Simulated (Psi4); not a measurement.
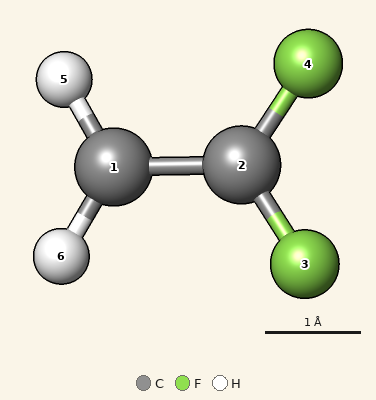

Figure 1. The input geometry (ball-and-stick view, seen at a tilt; atoms are numbered from 1 in the order of the input). Bond lengths as drawn: C–C 1.39 Å, C–F 1.28 Å and C–H 1.09 Å.

Property calculation, with input and output: C₂H₂F₂ (charge +1) (part 1 of 2)

C₂H₂F₂, charge +1, multiplicity 2, SMILES [CH2+][C](F)F, computed with PBE/aug-cc-pVTZ, UKS (Psi4 1.11).

The geometry comes from this level: GFN2-xTB.

## The input (job.inp)
```
memory 1600 mb

molecule mol {
  1 2
  C     -0.311240     0.627880    -0.251470
  C      0.269710    -0.543000     0.216990
  F     -0.401710    -1.524620     0.680470
  F      1.529160    -0.747770     0.228470
  H      0.308060     1.437100    -0.637380
  H     -1.393960     0.750410    -0.237080
  units angstrom
  symmetry c1
}

set basis aug-cc-pVTZ
set reference uks
set puream true
set scf_type df
set dft_radial_points 99
set dft_spherical_points 590
set maxiter 150

e_tot, wfn = energy("pbe", return_wfn=True)
oeprop(wfn, "DIPOLE", "QUADRUPOLE", "MULLIKEN_CHARGES", "LOWDIN_CHARGES")
print_variables()
```

Launched with:
```bash
psi4 -n 1 job.inp job.out
```

## What the program printed
```
Psi4 1.11 release

   => Loading Basis Set <=

    Name: AUG-CC-PVTZ
    Role: ORBITAL
    Keyword: BASIS

         ---------------------------------------------------------
                                   SCF
                              UKS Reference
                        1 Threads,   1525 MiB Core
         ---------------------------------------------------------

  ==> Geometry <==

    Molecular point group: c1
    Full point group: C1

    Geometry (in Angstrom), charge = 1, multiplicity = 2:

       Center              X                  Y                   Z               Mass
    ------------   -----------------  -----------------  -----------------  -----------------
         C           -0.620976472579     1.251955317206    -0.501004962317    12.000000000000
         C           -0.040026472579     0.081075317206    -0.032544962317    12.000000000000
         F           -0.711446472579    -0.900544682794     0.430935037683    18.998403162730
         F            1.219423527421    -0.123694682794    -0.021064962317    18.998403162730
         H           -0.001676472579     2.061175317206    -0.886914962317     1.007825032230
         H           -1.703696472579     1.374485317206    -0.486614962317     1.007825032230

  Running in c1 symmetry.

  Rotational constants: A =      0.37572  B =      0.34449  C =      0.17971 [cm^-1]
  Rotational constants: A =  11263.91804  B =  10327.45678  C =   5387.68978 [MHz]
  Nuclear repulsion =  118.497686943311933

  Charge       = 1
  Multiplicity = 2
  Electrons    = 31
  Nalpha       = 16
  Nbeta        = 15

  ==> Algorithm <==

  SCF Algorithm Type is DF.
  DIIS enabled.
  MOM disabled.
  Fractional occupation disabled.
  Guess Type is SAD.
  Energy threshold   = 1.00e-06
  Density threshold  = 1.00e-06
  Integral threshold = 1.00e-12

  ==> Primary Basis <==

  Basis Set: AUG-CC-PVTZ
    Blend: AUG-CC-PVTZ
    Number of shells: 74
    Number of basis functions: 230
    Number of Cartesian functions: 270
    Spherical Harmonics?: true
    Max angular momentum: 3

  ==> DFT Potential <==

   => LibXC <=

    Version 7.1.2

   => Composite Functional: PBE <=

    PBE GGA Exchange-Correlation Functional

    Deriv               =              1
    GGA                 =           TRUE
    Meta                =          FALSE

    Exchange Hybrid     =          FALSE
    MP2 Hybrid          =          FALSE

   => Exchange Functionals <=

    1.0000     XC_GGA_X_PBE

   => Correlation Functionals <=

    1.0000     XC_GGA_C_PBE

   => LibXC Density Thresholds  <==

    XC_GGA_C_PBE:  1.00E-12
    XC_GGA_X_PBE:  1.00E-15

   => Molecular Quadrature <=

    Radial Scheme          =       TREUTLER
    Pruning Scheme         =           NONE
    Nuclear Scheme         =       TREUTLER

    Blocking Scheme        =         OCTREE
    BS radius alpha        =              1
    Pruning alpha          =              1
    Radial Points          =             99
    Spherical Points       =            590
    Total Points           =         338715
    Total Blocks           =           2474
    Max Points             =            256
    Max Functions          =            230
    Weights Tolerance      =       1.00E-15

   => Loading Basis Set <=

    Name: (AUG-CC-PVTZ AUX)
    Role: JKFIT
    Keyword: DF_BASIS_SCF

  ==> Integral Setup <==

  DFHelper Memory: AOs need 0.213 GiB; user supplied 0.213 GiB.
  SCF_SUBTYPE=INCORE selected. In-core MEM_DF algorithm will be used.
  Using in-core AOs.

  ==> MemDFJK: Density-Fitted J/K Matrices <==

    J tasked:                   Yes
    K tasked:                    No
    wK tasked:                   No
    Memory [MiB]:               217
    Algorithm:                 Core
    Schwarz Cutoff:           1E-12
    Mask sparsity (%):       0.3100
    Fitting Condition:        1E-10

   => Auxiliary Basis Set <=

  Basis Set: (AUG-CC-PVTZ AUX)
    Blend: AUG-CC-PVTZ-JKFIT
    Number of shells: 148
    Number of basis functions: 508
    Number of Cartesian functions: 634
    Spherical Harmonics?: true
    Max angular momentum: 4

  Cached 33.3% of DFT collocation blocks in 0.638 [GiB].

  Minimum eigenvalue in the overlap matrix is 2.6451158157E-05.
  Reciprocal condition number of the overlap matrix is 2.6186829179E-06.
    Using symmetric orthogonalization.

  ==> Pre-Iterations <==

  SCF Guess: Superposition of Atomic Densities via on-the-fly atomic UHF (no occupation information).

   -------------------------
    Irrep   Nso     Nmo
   -------------------------
     A        230     230
   -------------------------
    Total     230     230
   -------------------------

  ==> Iterations <==

                           Total Energy        Delta E     RMS |[F,P]|

   @DF-UKS iter SAD:  -276.55714525214069   -2.76557e+02   0.00000e+00
   @DF-UKS iter   1:  -276.36976832225071    1.87377e-01   2.47832e-03 DIIS/ADIIS
   @DF-UKS iter   2:  -276.20418179720235    1.65587e-01   3.18185e-03 DIIS/ADIIS
   @DF-UKS iter   3:  -276.51083800169425   -3.06656e-01   8.95073e-04 DIIS/ADIIS
   @DF-UKS iter   4:  -276.52414611278130   -1.33081e-02   2.69085e-04 DIIS/ADIIS
   @DF-UKS iter   5:  -276.52476823987763   -6.22127e-04   1.68528e-04 DIIS/ADIIS
   @DF-UKS iter   6:  -276.52531170201996   -5.43462e-04   2.24859e-05 DIIS
   @DF-UKS iter   7:  -276.52532576474852   -1.40627e-05   2.47125e-06 DIIS
   @DF-UKS iter   8:  -276.52532589671495   -1.31966e-07   1.84024e-06 DIIS
   @DF-UKS iter   9:  -276.52532593566872   -3.89538e-08   1.15325e-06 DIIS
   @DF-UKS iter  10:  -276.52532595944115   -2.37724e-08   1.30822e-07 DIIS
  Energy and wave function converged.

  ==> Post-Iterations <==

   Electrons on quadrature grid:
      Nalpha   =   16.0000001279 ; deviation = 1.279e-07
      Nbeta    =   15.0000001189 ; deviation = 1.189e-07
      Ntotal   =   31.0000002467 ; deviation = 2.467e-07

   @Spin Contamination Metric:   2.146862995E-03
   @S^2 Expected:                7.500000000E-01
   @S^2 Observed:                7.521468630E-01
   @S   Expected:                5.000000000E-01
   @S   Observed:                5.000000000E-01

    Orbital Energies [Eh]
    ---------------------

    Alpha Occupied:

       1A    -24.612639     2A    -24.612534     3A    -10.396007
       4A    -10.241547     5A     -1.513872     6A     -1.449096
       7A     -1.028356     8A     -0.882984     9A     -0.829767
      10A     -0.784933    11A     -0.772603    12A     -0.692139
      13A     -0.687756    14A     -0.672432    15A     -0.649381
      16A     -0.556627

    Alpha Virtual:

      17A     -0.348540    18A     -0.216460    19A     -0.185583
      20A     -0.162763    21A     -0.132908    22A     -0.128029
      23A     -0.127104    24A     -0.100886    25A     -0.088350
      26A     -0.071320    27A     -0.064038    28A     -0.051910
      29A     -0.047646    30A     -0.029460    31A     -0.006287
      32A      0.000919    33A      0.001460    34A      0.014921
      35A      0.021275    36A      0.042966    37A      0.054274
      38A      0.060251    39A      0.062134    40A      0.084250
      41A      0.098790    42A      0.107913    43A      0.110655
      44A      0.111863    45A      0.124925    46A      0.131210
      47A      0.133710    48A      0.143403    49A      0.161900
      50A      0.182063    51A      0.193154    52A      0.197256
      53A      0.204775    54A      0.248875    55A      0.267139
      56A      0.286798    57A      0.316013    58A      0.335375
      59A      0.365030    60A      0.401203    61A      0.421251
      62A      0.443060    63A      0.463507    64A      0.469871
      65A      0.480110    66A      0.488802    67A      0.494992
      68A      0.503904    69A      0.522978    70A      0.529803
      71A      0.533452    72A      0.562241    73A      0.571737
      74A      0.612251    75A      0.631917    76A      0.648517
      77A      0.667517    78A      0.686982    79A      0.698084
      80A      0.700913    81A      0.711803    82A      0.713167
      83A      0.742141    84A      0.777972    85A      0.778172
      86A      0.807852    87A      0.829475    88A      0.837206
      89A      0.876395    90A      0.881664    91A      0.886315
      92A      0.936400    93A      0.944313    94A      0.978874
      95A      0.988319    96A      1.007860    97A      1.030306
      98A      1.086263    99A      1.088108   100A      1.100012
     101A      1.106748   102A      1.177544   103A      1.200518
     104A      1.205239   105A      1.246176   106A      1.257879
     107A      1.268726   108A      1.280024   109A      1.304832
     110A      1.331836   111A      1.369968   112A      1.439681
     113A      1.450011   114A      1.479829   115A      1.564898
     116A      1.578433   117A      1.604668   118A      1.644599
     119A      1.690503   120A      1.773331   121A      1.922312
     122A      1.994631   123A      2.012218   124A      2.050535
     125A      2.125522   126A      2.133635   127A      2.190564
     128A      2.227458   129A      2.294630   130A      2.300249
     131A      2.311557   132A      2.351676   133A      2.408353
     134A      2.414695   135A      2.419898   136A      2.471844
     137A      2.477717   138A      2.488795   139A      2.523871
     140A      2.553571   141A      2.620612   142A      2.621404
     143A      2.625852   144A      2.647475   145A      2.692979
     146A      2.750869   147A      2.757571   148A      2.764476
     149A      2.833115   150A      2.849556   151A      2.864884
     152A      2.869103   153A      2.905075   154A      2.916815
     155A      2.974811   156A      3.027595   157A      3.042110
     158A      3.050188   159A      3.066211   160A      3.082215
     161A      3.159675   162A      3.197455   163A      3.259127
     164A      3.263854   165A      3.357426   166A      3.383805
     167A      3.398263   168A      3.408599   169A      3.523754
     170A      3.544608   171A      3.589202   172A      3.654822
     173A      3.676382   174A      3.717343   175A      3.763802
     176A      3.834055   177A      3.944439   178A      4.003300
     179A      4.022080   180A      4.067455   181A      4.146165
     182A      4.183648   183A      4.191464   184A      4.225737
     185A      4.245866   186A      4.400015   187A      4.416068
     188A      4.431265   189A      4.541819   190A      4.655722
     191A      4.697353   192A      4.718571   193A      4.741643
     194A      4.837217   195A      4.882649   196A      5.006120
     197A      5.208333   198A      5.384233   199A      5.820339
     200A      6.005502   201A      6.276619   202A      6.424582
     203A      7.896684   204A      7.922104   205A      7.951483
     206A      8.005239   207A      8.108800   208A      8.152281
     209A      8.223916   210A      8.242624   211A      8.284974
     212A      8.292183   213A      8.344781   214A      8.355412
     215A      8.366307   216A      8.376024   217A      8.383794
     218A      8.405349   219A      8.531365   220A      8.573917
     221A      8.657418   222A      8.677731   223A      8.684074
     224A      8.825078   225A      8.894610   226A      8.983590
     227A     13.477428   228A     13.830308   229A     15.097419
     230A     16.632582

    Beta Occupied:

       1A    -24.610073     2A    -24.609968     3A    -10.392994
       4A    -10.231392     5A     -1.509162     6A     -1.444432
       7A     -1.002921     8A     -0.875860     9A     -0.826470
      10A     -0.769036    11A     -0.763194    12A     -0.682458
      13A     -0.680775    14A     -0.666536    15A     -0.645418

    Beta Virtual:
```

Cost: the Psi4 run behind this (6 atoms in its input) took 62 s of wall time on one thread of AMD EPYC 7R43 (Zen 3). The host was shared with other jobs, which can slow a run.
